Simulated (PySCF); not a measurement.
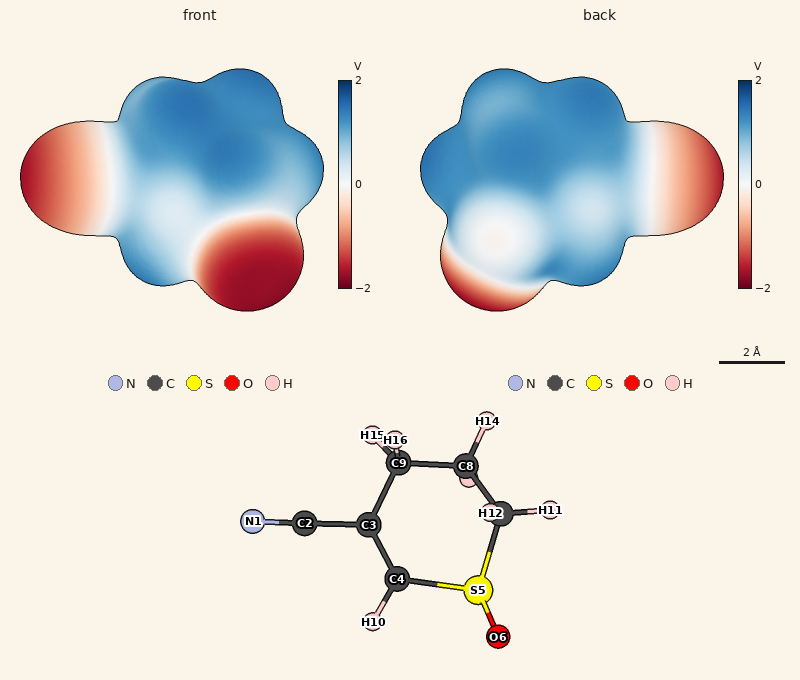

*C$_{6}$H$_{7}$NOS. The electrostatic potential painted on the density surface at 0.002 e/bohr³, seen from the front and from behind; red is negative and blue positive. The bare structure is drawn below in the same view.*

Geometry: GFN2-xTB.

These are results of PBE0/def2-SVPD, SCF density, gas phase (PySCF), not measurements.

Input file:

```
{"job": {"kind": "uv", "xc": "PBE0", "basis": "def2-SVPD", "nstates": 6, "ntriplets": 2}, "charge": 0, "multiplicity": 1}
N      3.518311     0.778672     1.142191
C      2.448318     0.636214     0.757169
C      1.132222     0.442469     0.264997
C      0.293031     1.476797     0.232666
S     -1.410378     1.435616    -0.385762
O     -2.193543     2.169717     0.604809
C     -1.625692    -0.376284    -0.046760
C     -0.545717    -1.102859    -0.824024
C      0.815898    -0.966826    -0.149155
H      0.586211     2.457993     0.575300
H     -2.624130    -0.637027    -0.394524
H     -1.566181    -0.538673     1.028094
H     -0.501334    -0.683480    -1.832624
H     -0.790607    -2.163105    -0.916123
H      1.604762    -1.325601    -0.815982
H      0.851232    -1.594678     0.748317
```

Launched as:

```sh
OMP_NUM_THREADS=1 python probes_run.py task.json out
```

> Where is the surface potential most negative and most positive?

The most negative region (about −1.8 V, or −42 kcal/mol for a unit charge) lies over O6, the most positive (about +1.5 V, or +35 kcal/mol for a unit charge) over the H atoms. O6 is a likely acceptor of a hydrogen bond.

The TDDFT PBE0/def2-SVPD run behind this (16 atoms in its input) took 61 s (wall time) on one thread of Intel Xeon Platinum 8488C, with a peak memory of 1 GiB. The host was shared with other jobs, which can slow a run.
